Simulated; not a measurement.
Run report: CH5AlO, molecular dynamics (part 1 of 3)

CH5AlO, computed with RKS PBE0-D4/def2-SVP.

It belongs to a series of runs on one base structure; here: dynamics from the highest image of the converged band.

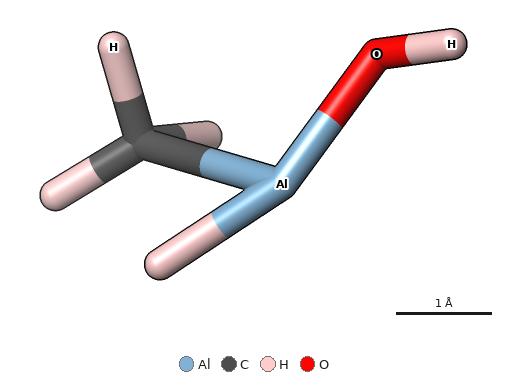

Fig. 1: The starting structure (stick view, seen at a tilt). Sticks mark near contacts.

## The input
```yaml
crystal:
  periodic: [false, false, false]
  atoms:
    - { symbol: Al, position_ang: [0.267192, 0.209512, -0.365164] }
    - { symbol: C, position_ang: [1.157445, 0.01759, 1.598427] }
    - { symbol: H, position_ang: [0.295764, 0.379773, 2.190796] }
    - { symbol: H, position_ang: [1.223458, -1.086626, 1.627871] }
    - { symbol: H, position_ang: [2.082502, 0.444767, 2.010557] }
    - { symbol: H, position_ang: [1.608051, 0.85725, 0.158697] }
    - { symbol: O, position_ang: [-1.113699, -0.772797, -0.090759] }
    - { symbol: H, position_ang: [-1.742612, -0.89617, -0.805924] }
basis:
  gaussian: { orbitals: def2-SVP }
hamiltonian:
  xc: pbe0
  dispersion: d4
md:
  timestep: 0.5
  n_steps: 200
  ensemble: nve
  temperature: 100.0
  initial_velocities: maxwell_boltzmann
  seed: 5279
```

Machine: 1 thread of Arm Neoverse V1, 24 GiB of memory available, shared host.

Launch command:
```bash
dft run input.yaml --threads 1 --pin off --max-ram 2048MiB --backend cpu --events-out ev --progress --plain --runs-dir out
```

## What the program printed
```
Engine: dft, aarch64-unknown-linux-gnu
Functional definition: PBE0
  parameter a = 0.25
  parameter kappa = 0.804
  parameter beta = 0.06672455060314922
  exchange = (1 - a)*pbe_x(kappa = kappa, mu = beta*pi^2/3) + a*exact_x
  correlation = pbe_c(beta = beta)
742 factors; integrals over basis functions are off by at most 3.9e-4 eV
mean field evaluation 1: about -9737.8253 eV, gradient 6.9e1 eV
mean field evaluation 2: about -9712.2480 eV, gradient 1.2e2 eV
mean field evaluation 4: about -9748.9920 eV, gradient 8.6e0 eV
mean field evaluation 8: about -9749.1761 eV, gradient 3.3e-1 eV
mean field evaluation 16: about -9749.1764 eV, gradient 4.9e-5 eV
mean field -9749.17639882 eV, -358.2756244275 hartree, gradient 4.9e-5 eV, S^2 0.000000; 0 other end points of the search recorded, 0 dependent functions left out
the calculation of the forces begins
reference -9749.17642570 eV, -358.2756254155 hartree; 16, 16 occupied and 55, 55 virtual orbitals, 742 factors
md step     0: t =     0.00 fs  T =   100.0 K  F+E_penalty+E_count = -9749.26514588 eV  E_kin = 0.077556 eV  conserved = -9749.18758988 eV  (25 SCF iters)
these checks for a lower state are left out or cut short: starts, cluster_reference, orbital_swaps, neighbouring_geometries, increment
742 factors; integrals over basis functions are off by at most 3.9e-4 eV
mean field -9749.17254023 eV, -358.2754826271 hartree, gradient 1.8e-5 eV, S^2 0.000000; 0 other end points of the search recorded, 0 dependent functions left out
the calculation of the forces begins
reference -9749.17256715 eV, -358.2754836162 hartree; 16, 16 occupied and 55, 55 virtual orbitals, 742 factors
md step     1: t =     0.50 fs  T =    95.1 K  F+E_penalty+E_count = -9749.26127555 eV  E_kin = 0.073788 eV  conserved = -9749.18748788 eV  (26 SCF iters)
[... from here on the SCF iterations and repeated set-up lines of each step are left out, up to the last step ...]
md step     2: t =     1.00 fs  T =    82.5 K  F+E_penalty+E_count = -9749.25124502 eV  E_kin = 0.064019 eV  conserved = -9749.18722612 eV  (25 SCF iters)
md step     3: t =     1.50 fs  T =    67.3 K  F+E_penalty+E_count = -9749.23911805 eV  E_kin = 0.052204 eV  conserved = -9749.18691447 eV  (27 SCF iters)
md step     4: t =     2.00 fs  T =    55.5 K  F+E_penalty+E_count = -9749.22972513 eV  E_kin = 0.043038 eV  conserved = -9749.18668761 eV  (27 SCF iters)
md step     5: t =     2.50 fs  T =    51.5 K  F+E_penalty+E_count = -9749.22659184 eV  E_kin = 0.039957 eV  conserved = -9749.18663480 eV  (23 SCF iters)
md step     6: t =     3.00 fs  T =    56.5 K  F+E_penalty+E_count = -9749.23056261 eV  E_kin = 0.043807 eV  conserved = -9749.18675525 eV  (25 SCF iters)
md step     7: t =     3.50 fs  T =    68.1 K  F+E_penalty+E_count = -9749.23979093 eV  E_kin = 0.052820 eV  conserved = -9749.18697094 eV  (25 SCF iters)
md step     8: t =     4.00 fs  T =    82.2 K  F+E_penalty+E_count = -9749.25091782 eV  E_kin = 0.063737 eV  conserved = -9749.18718084 eV  (25 SCF iters)
md step     9: t =     4.50 fs  T =    94.6 K  F+E_penalty+E_count = -9749.26064166 eV  E_kin = 0.073332 eV  conserved = -9749.18730930 eV  (25 SCF iters)
md step    10: t =     5.00 fs  T =   102.6 K  F+E_penalty+E_count = -9749.26692710 eV  E_kin = 0.079603 eV  conserved = -9749.18732376 eV  (25 SCF iters)
md step    11: t =     5.50 fs  T =   106.1 K  F+E_penalty+E_count = -9749.26954967 eV  E_kin = 0.082321 eV  conserved = -9749.18722827 eV  (25 SCF iters)
md step    12: t =     6.00 fs  T =   107.0 K  F+E_penalty+E_count = -9749.27005032 eV  E_kin = 0.083000 eV  conserved = -9749.18705043 eV  (25 SCF iters)
md step    13: t =     6.50 fs  T =   108.9 K  F+E_penalty+E_count = -9749.27128180 eV  E_kin = 0.084447 eV  conserved = -9749.18683517 eV  (26 SCF iters)
md step    14: t =     7.00 fs  T =   116.1 K  F+E_penalty+E_count = -9749.27667278 eV  E_kin = 0.090035 eV  conserved = -9749.18663792 eV  (25 SCF iters)
md step    15: t =     7.50 fs  T =   132.6 K  F+E_penalty+E_count = -9749.28935118 eV  E_kin = 0.102845 eV  conserved = -9749.18650651 eV  (25 SCF iters)
md step    16: t =     8.00 fs  T =   161.1 K  F+E_penalty+E_count = -9749.31141648 eV  E_kin = 0.124962 eV  conserved = -9749.18645479 eV  (25 SCF iters)
md step    17: t =     8.50 fs  T =   202.8 K  F+E_penalty+E_count = -9749.34375879 eV  E_kin = 0.157314 eV  conserved = -9749.18644447 eV  (25 SCF iters)
md step    18: t =     9.00 fs  T =   258.2 K  F+E_penalty+E_count = -9749.38665537 eV  E_kin = 0.200254 eV  conserved = -9749.18640153 eV  (25 SCF iters)
md step    19: t =     9.50 fs  T =   328.3 K  F+E_penalty+E_count = -9749.44089265 eV  E_kin = 0.254632 eV  conserved = -9749.18626091 eV  (25 SCF iters)
md step    20: t =    10.00 fs  T =   416.2 K  F+E_penalty+E_count = -9749.50876089 eV  E_kin = 0.322754 eV  conserved = -9749.18600684 eV  (25 SCF iters, 3 dispersion substeps)
md step    21: t =    10.50 fs  T =   527.0 K  F+E_penalty+E_count = -9749.59435908 eV  E_kin = 0.408688 eV  conserved = -9749.18567154 eV  (25 SCF iters, 3 dispersion substeps)
md step    22: t =    11.00 fs  T =   667.7 K  F+E_penalty+E_count = -9749.70316611 eV  E_kin = 0.517838 eV  conserved = -9749.18532765 eV  (25 SCF iters, 3 dispersion substeps)
md step    23: t =    11.50 fs  T =   845.8 K  F+E_penalty+E_count = -9749.84104901 eV  E_kin = 0.655932 eV  conserved = -9749.18511691 eV  (24 SCF iters, 3 dispersion substeps)
md step    24: t =    12.00 fs  T =  1066.2 K  F+E_penalty+E_count = -9750.01229008 eV  E_kin = 0.826933 eV  conserved = -9749.18535692 eV  (24 SCF iters, 3 dispersion substeps)
md step    25: t =    12.50 fs  T =  1326.1 K  F+E_penalty+E_count = -9750.21515340 eV  E_kin = 1.028479 eV  conserved = -9749.18667425 eV  (25 SCF iters, 3 dispersion substeps)
md step    26: t =    13.00 fs  T =  1603.1 K  F+E_penalty+E_count = -9750.43327117 eV  E_kin = 1.243267 eV  conserved = -9749.19000373 eV  (25 SCF iters, 3 dispersion substeps)
md step    27: t =    13.50 fs  T =  1840.2 K  F+E_penalty+E_count = -9750.62335363 eV  E_kin = 1.427204 eV  conserved = -9749.19615003 eV  (25 SCF iters, 3 dispersion substeps)
md step    28: t =    14.00 fs  T =  1937.4 K  F+E_penalty+E_count = -9750.70683705 eV  E_kin = 1.502534 eV  conserved = -9749.20430348 eV  (23 SCF iters, 3 dispersion substeps)
md step    29: t =    14.50 fs  T =  1779.5 K  F+E_penalty+E_count = -9750.58904558 eV  E_kin = 1.380091 eV  conserved = -9749.20895448 eV  (24 SCF iters, 3 dispersion substeps)
md step    30: t =    15.00 fs  T =  1350.2 K  F+E_penalty+E_count = -9750.24661752 eV  E_kin = 1.047188 eV  conserved = -9749.19942948 eV  (24 SCF iters, 3 dispersion substeps)
md step    31: t =    15.50 fs  T =   890.4 K  F+E_penalty+E_count = -9749.86650181 eV  E_kin = 0.690567 eV  conserved = -9749.17593453 eV  (24 SCF iters, 3 dispersion substeps)
md step    32: t =    16.00 fs  T =   817.0 K  F+E_penalty+E_count = -9749.80093655 eV  E_kin = 0.633623 eV  conserved = -9749.16731344 eV  (23 SCF iters, 3 dispersion substeps)
md step    33: t =    16.50 fs  T =  1267.2 K  F+E_penalty+E_count = -9750.17004264 eV  E_kin = 0.982786 eV  conserved = -9749.18725651 eV  (24 SCF iters, 3 dispersion substeps)
md step    34: t =    17.00 fs  T =  1912.8 K  F+E_penalty+E_count = -9750.68992736 eV  E_kin = 1.483501 eV  conserved = -9749.20642684 eV  (24 SCF iters, 3 dispersion substeps)
md step    35: t =    17.50 fs  T =  2373.7 K  F+E_penalty+E_count = -9751.04950953 eV  E_kin = 1.840926 eV  conserved = -9749.20858352 eV  (24 SCF iters, 3 dispersion substeps)
md step    36: t =    18.00 fs  T =  2532.9 K  F+E_penalty+E_count = -9751.16619587 eV  E_kin = 1.964409 eV  conserved = -9749.20178727 eV  (23 SCF iters, 3 dispersion substeps)
md step    37: t =    18.50 fs  T =  2464.2 K  F+E_penalty+E_count = -9751.10581764 eV  E_kin = 1.911121 eV  conserved = -9749.19469649 eV  (24 SCF iters, 3 dispersion substeps)
md step    38: t =    19.00 fs  T =  2279.3 K  F+E_penalty+E_count = -9750.95774743 eV  E_kin = 1.767702 eV  conserved = -9749.19004563 eV  (24 SCF iters, 3 dispersion substeps)
md step    39: t =    19.50 fs  T =  2060.2 K  F+E_penalty+E_count = -9750.78540004 eV  E_kin = 1.597790 eV  conserved = -9749.18760962 eV  (23 SCF iters, 3 dispersion substeps)
md step    40: t =    20.00 fs  T =  1852.7 K  F+E_penalty+E_count = -9750.62338616 eV  E_kin = 1.436843 eV  conserved = -9749.18654319 eV  (25 SCF iters, 3 dispersion substeps)
md step    41: t =    20.50 fs  T =  1677.8 K  F+E_penalty+E_count = -9750.48741236 eV  E_kin = 1.301265 eV  conserved = -9749.18614767 eV  (24 SCF iters, 3 dispersion substeps)
md step    42: t =    21.00 fs  T =  1544.4 K  F+E_penalty+E_count = -9750.38375287 eV  E_kin = 1.197758 eV  conserved = -9749.18599507 eV  (24 SCF iters, 3 dispersion substeps)
md step    43: t =    21.50 fs  T =  1456.1 K  F+E_penalty+E_count = -9750.31516927 eV  E_kin = 1.129287 eV  conserved = -9749.18588178 eV  (24 SCF iters, 3 dispersion substeps)
md step    44: t =    22.00 fs  T =  1415.5 K  F+E_penalty+E_count = -9750.28357099 eV  E_kin = 1.097836 eV  conserved = -9749.18573505 eV  (24 SCF iters, 3 dispersion substeps)
md step    45: t =    22.50 fs  T =  1425.5 K  F+E_penalty+E_count = -9750.29112569 eV  E_kin = 1.105568 eV  conserved = -9749.18555789 eV  (24 SCF iters, 3 dispersion substeps)
md step    46: t =    23.00 fs  T =  1489.4 K  F+E_penalty+E_count = -9750.34049863 eV  E_kin = 1.155095 eV  conserved = -9749.18540385 eV  (24 SCF iters, 3 dispersion substeps)
md step    47: t =    23.50 fs  T =  1610.2 K  F+E_penalty+E_count = -9750.43414273 eV  E_kin = 1.248799 eV  conserved = -9749.18534379 eV  (24 SCF iters, 3 dispersion substeps)
md step    48: t =    24.00 fs  T =  1789.5 K  F+E_penalty+E_count = -9750.57334329 eV  E_kin = 1.387860 eV  conserved = -9749.18548364 eV  (24 SCF iters, 3 dispersion substeps)
md step    49: t =    24.50 fs  T =  2025.0 K  F+E_penalty+E_count = -9750.75656309 eV  E_kin = 1.570524 eV  conserved = -9749.18603891 eV  (24 SCF iters, 3 dispersion substeps)
md step    50: t =    25.00 fs  T =  2305.9 K  F+E_penalty+E_count = -9750.97570847 eV  E_kin = 1.788352 eV  conserved = -9749.18735672 eV  (23 SCF iters, 3 dispersion substeps)
md step    51: t =    25.50 fs  T =  2606.3 K  F+E_penalty+E_count = -9751.21129146 eV  E_kin = 2.021307 eV  conserved = -9749.18998424 eV  (24 SCF iters, 3 dispersion substeps)
md step    52: t =    26.00 fs  T =  2876.8 K  F+E_penalty+E_count = -9751.42577605 eV  E_kin = 2.231128 eV  conserved = -9749.19464769 eV  (24 SCF iters, 3 dispersion substeps)
md step    53: t =    26.50 fs  T =  3035.3 K  F+E_penalty+E_count = -9751.55559354 eV  E_kin = 2.354086 eV  conserved = -9749.20150776 eV  (24 SCF iters, 3 dispersion substeps)
md step    54: t =    27.00 fs  T =  2974.4 K  F+E_penalty+E_count = -9751.51468195 eV  E_kin = 2.306861 eV  conserved = -9749.20782135 eV  (23 SCF iters, 3 dispersion substeps)
md step    55: t =    27.50 fs  T =  2628.3 K  F+E_penalty+E_count = -9751.24349209 eV  E_kin = 2.038425 eV  conserved = -9749.20506753 eV  (23 SCF iters, 3 dispersion substeps)
md step    56: t =    28.00 fs  T =  2120.1 K  F+E_penalty+E_count = -9750.83018350 eV  E_kin = 1.644300 eV  conserved = -9749.18588400 eV  (23 SCF iters, 3 dispersion substeps)
md step    57: t =    28.50 fs  T =  1821.8 K  F+E_penalty+E_count = -9750.58011925 eV  E_kin = 1.412923 eV  conserved = -9749.16719656 eV  (23 SCF iters, 3 dispersion substeps)
md step    58: t =    29.00 fs  T =  2034.8 K  F+E_penalty+E_count = -9750.75521712 eV  E_kin = 1.578111 eV  conserved = -9749.17710563 eV  (23 SCF iters, 3 dispersion substeps)
md step    59: t =    29.50 fs  T =  2600.5 K  F+E_penalty+E_count = -9751.21759313 eV  E_kin = 2.016829 eV  conserved = -9749.20076442 eV  (24 SCF iters, 3 dispersion substeps)
md step    60: t =    30.00 fs  T =  3102.2 K  F+E_penalty+E_count = -9751.61605779 eV  E_kin = 2.405909 eV  conserved = -9749.21014857 eV  (24 SCF iters, 3 dispersion substeps)
md step    61: t =    30.50 fs  T =  3307.5 K  F+E_penalty+E_count = -9751.77079921 eV  E_kin = 2.565168 eV  conserved = -9749.20563093 eV  (23 SCF iters, 3 dispersion substeps)
md step    62: t =    31.00 fs  T =  3237.5 K  F+E_penalty+E_count = -9751.70867169 eV  E_kin = 2.510889 eV  conserved = -9749.19778219 eV  (24 SCF iters, 3 dispersion substeps)
md step    63: t =    31.50 fs  T =  3008.6 K  F+E_penalty+E_count = -9751.52523558 eV  E_kin = 2.333364 eV  conserved = -9749.19187121 eV  (24 SCF iters, 3 dispersion substeps)
md step    64: t =    32.00 fs  T =  2723.5 K  F+E_penalty+E_count = -9751.30079440 eV  E_kin = 2.112260 eV  conserved = -9749.18853479 eV  (23 SCF iters, 3 dispersion substeps)
md step    65: t =    32.50 fs  T =  2445.6 K  F+E_penalty+E_count = -9751.08369809 eV  E_kin = 1.896719 eV  conserved = -9749.18697912 eV  (24 SCF iters, 3 dispersion substeps)
md step    66: t =    33.00 fs  T =  2205.4 K  F+E_penalty+E_count = -9750.89676061 eV  E_kin = 1.710422 eV  conserved = -9749.18633833 eV  (24 SCF iters, 3 dispersion substeps)
md step    67: t =    33.50 fs  T =  2012.7 K  F+E_penalty+E_count = -9750.74688847 eV  E_kin = 1.560964 eV  conserved = -9749.18592415 eV  (24 SCF iters, 3 dispersion substeps)
md step    68: t =    34.00 fs  T =  1874.5 K  F+E_penalty+E_count = -9750.63931788 eV  E_kin = 1.453782 eV  conserved = -9749.18553551 eV  (24 SCF iters, 3 dispersion substeps)
md step    69: t =    34.50 fs  T =  1799.5 K  F+E_penalty+E_count = -9750.58077358 eV  E_kin = 1.395624 eV  conserved = -9749.18514958 eV  (24 SCF iters, 3 dispersion substeps)
md step    70: t =    35.00 fs  T =  1796.0 K  F+E_penalty+E_count = -9750.57768658 eV  E_kin = 1.392891 eV  conserved = -9749.18479549 eV  (24 SCF iters, 3 dispersion substeps)
md step    71: t =    35.50 fs  T =  1870.8 K  F+E_penalty+E_count = -9750.63549301 eV  E_kin = 1.450906 eV  conserved = -9749.18458655 eV  (24 SCF iters, 3 dispersion substeps)
md step    72: t =    36.00 fs  T =  2027.2 K  F+E_penalty+E_count = -9750.75689450 eV  E_kin = 1.572204 eV  conserved = -9749.18469034 eV  (23 SCF iters, 3 dispersion substeps)
md step    73: t =    36.50 fs  T =  2262.2 K  F+E_penalty+E_count = -9750.93970285 eV  E_kin = 1.754442 eV  conserved = -9749.18526037 eV  (23 SCF iters, 3 dispersion substeps)
md step    74: t =    37.00 fs  T =  2565.0 K  F+E_penalty+E_count = -9751.17587408 eV  E_kin = 1.989315 eV  conserved = -9749.18655895 eV  (23 SCF iters, 3 dispersion substeps)
md step    75: t =    37.50 fs  T =  2911.9 K  F+E_penalty+E_count = -9751.44742375 eV  E_kin = 2.258392 eV  conserved = -9749.18903185 eV  (24 SCF iters, 3 dispersion substeps)
md step    76: t =    38.00 fs  T =  3255.3 K  F+E_penalty+E_count = -9751.71794603 eV  E_kin = 2.524653 eV  conserved = -9749.19329327 eV  (24 SCF iters, 3 dispersion substeps)
md step    77: t =    38.50 fs  T =  3514.7 K  F+E_penalty+E_count = -9751.92561258 eV  E_kin = 2.725876 eV  conserved = -9749.19973669 eV  (24 SCF iters, 3 dispersion substeps)
md step    78: t =    39.00 fs  T =  3579.3 K  F+E_penalty+E_count = -9751.98313289 eV  E_kin = 2.775927 eV  conserved = -9749.20720598 eV  (23 SCF iters, 3 dispersion substeps)
md step    79: t =    39.50 fs  T =  3342.6 K  F+E_penalty+E_count = -9751.80241423 eV  E_kin = 2.592408 eV  conserved = -9749.21000669 eV  (24 SCF iters, 3 dispersion substeps)
md step    80: t =    40.00 fs  T =  2816.8 K  F+E_penalty+E_count = -9751.38299668 eV  E_kin = 2.184625 eV  conserved = -9749.19837183 eV  (24 SCF iters, 3 dispersion substeps)
md step    81: t =    40.50 fs  T =  2269.4 K  F+E_penalty+E_count = -9750.93495046 eV  E_kin = 1.760028 eV  conserved = -9749.17492262 eV  (24 SCF iters, 3 dispersion substeps)
md step    82: t =    41.00 fs  T =  2109.7 K  F+E_penalty+E_count = -9750.80398898 eV  E_kin = 1.636162 eV  conserved = -9749.16782728 eV  (23 SCF iters, 3 dispersion substeps)
md step    83: t =    41.50 fs  T =  2453.5 K  F+E_penalty+E_count = -9751.08976877 eV  E_kin = 1.902868 eV  conserved = -9749.18690067 eV  (24 SCF iters, 3 dispersion substeps)
md step    84: t =    42.00 fs  T =  2988.2 K  F+E_penalty+E_count = -9751.52190531 eV  E_kin = 2.317524 eV  conserved = -9749.20438167 eV  (24 SCF iters, 3 dispersion substeps)
md step    85: t =    42.50 fs  T =  3365.8 K  F+E_penalty+E_count = -9751.81699959 eV  E_kin = 2.610395 eV  conserved = -9749.20660440 eV  (24 SCF iters, 3 dispersion substeps)
md step    86: t =    43.00 fs  T =  3476.4 K  F+E_penalty+E_count = -9751.89718014 eV  E_kin = 2.696164 eV  conserved = -9749.20101617 eV  (23 SCF iters, 3 dispersion substeps)
md step    87: t =    43.50 fs  T =  3377.6 K  F+E_penalty+E_count = -9751.81459703 eV  E_kin = 2.619524 eV  conserved = -9749.19507322 eV  (24 SCF iters, 3 dispersion substeps)
md step    88: t =    44.00 fs  T =  3162.6 K  F+E_penalty+E_count = -9751.64378490 eV  E_kin = 2.452788 eV  conserved = -9749.19099657 eV  (24 SCF iters, 3 dispersion substeps)
md step    89: t =    44.50 fs  T =  2904.4 K  F+E_penalty+E_count = -9751.44106782 eV  E_kin = 2.252499 eV  conserved = -9749.18856879 eV  (24 SCF iters, 3 dispersion substeps)
md step    90: t =    45.00 fs  T =  2649.6 K  F+E_penalty+E_count = -9751.24206616 eV  E_kin = 2.054891 eV  conserved = -9749.18717479 eV  (24 SCF iters, 3 dispersion substeps)
md step    91: t =    45.50 fs  T =  2425.0 K  F+E_penalty+E_count = -9751.06698569 eV  E_kin = 1.880701 eV  conserved = -9749.18628443 eV  (27 SCF iters, 3 dispersion substeps)
md step    92: t =    46.00 fs  T =  2247.7 K  F+E_penalty+E_count = -9750.92888254 eV  E_kin = 1.743256 eV  conserved = -9749.18562689 eV  (26 SCF iters, 3 dispersion substeps)
md step    93: t =    46.50 fs  T =  2132.0 K  F+E_penalty+E_count = -9750.83862201 eV  E_kin = 1.653511 eV  conserved = -9749.18511071 eV  (27 SCF iters, 3 dispersion substeps)
md step    94: t =    47.00 fs  T =  2089.5 K  F+E_penalty+E_count = -9750.80526242 eV  E_kin = 1.620525 eV  conserved = -9749.18473764 eV  (27 SCF iters, 3 dispersion substeps)
md step    95: t =    47.50 fs  T =  2128.4 K  F+E_penalty+E_count = -9750.83524621 eV  E_kin = 1.650681 eV  conserved = -9749.18456481 eV  (27 SCF iters, 3 dispersion substeps)
md step    96: t =    48.00 fs  T =  2252.1 K  F+E_penalty+E_count = -9750.93134045 eV  E_kin = 1.746645 eV  conserved = -9749.18469561 eV  (27 SCF iters, 3 dispersion substeps)
md step    97: t =    48.50 fs  T =  2457.6 K  F+E_penalty+E_count = -9751.09130611 eV  E_kin = 1.906041 eV  conserved = -9749.18526548 eV  (27 SCF iters, 3 dispersion substeps)
md step    98: t =    49.00 fs  T =  2733.5 K  F+E_penalty+E_count = -9751.30645272 eV  E_kin = 2.119962 eV  conserved = -9749.18649065 eV  (24 SCF iters, 3 dispersion substeps)
md step    99: t =    49.50 fs  T =  3056.0 K  F+E_penalty+E_count = -9751.55884394 eV  E_kin = 2.370105 eV  conserved = -9749.18873904 eV  (24 SCF iters, 3 dispersion substeps)
md step   100: t =    50.00 fs  T =  3381.1 K  F+E_penalty+E_count = -9751.81483654 eV  E_kin = 2.622263 eV  conserved = -9749.19257391 eV  (24 SCF iters, 3 dispersion substeps)
md step   101: t =    50.50 fs  T =  3635.5 K  F+E_penalty+E_count = -9752.01795552 eV  E_kin = 2.819521 eV  conserved = -9749.19843444 eV  (24 SCF iters, 3 dispersion substeps)
md step   102: t =    51.00 fs  T =  3715.8 K  F+E_penalty+E_count = -9752.08745652 eV  E_kin = 2.881820 eV  conserved = -9749.20563665 eV  (24 SCF iters, 3 dispersion substeps)
md step   103: t =    51.50 fs  T =  3515.0 K  F+E_penalty+E_count = -9751.93578793 eV  E_kin = 2.726106 eV  conserved = -9749.20968181 eV  (24 SCF iters, 3 dispersion substeps)
md step   104: t =    52.00 fs  T =  3018.1 K  F+E_penalty+E_count = -9751.54184983 eV  E_kin = 2.340692 eV  conserved = -9749.20115819 eV  (24 SCF iters, 3 dispersion substeps)
md step   105: t =    52.50 fs  T =  2446.5 K  F+E_penalty+E_count = -9751.07587311 eV  E_kin = 1.897435 eV  conserved = -9749.17843833 eV  (23 SCF iters, 3 dispersion substeps)
```
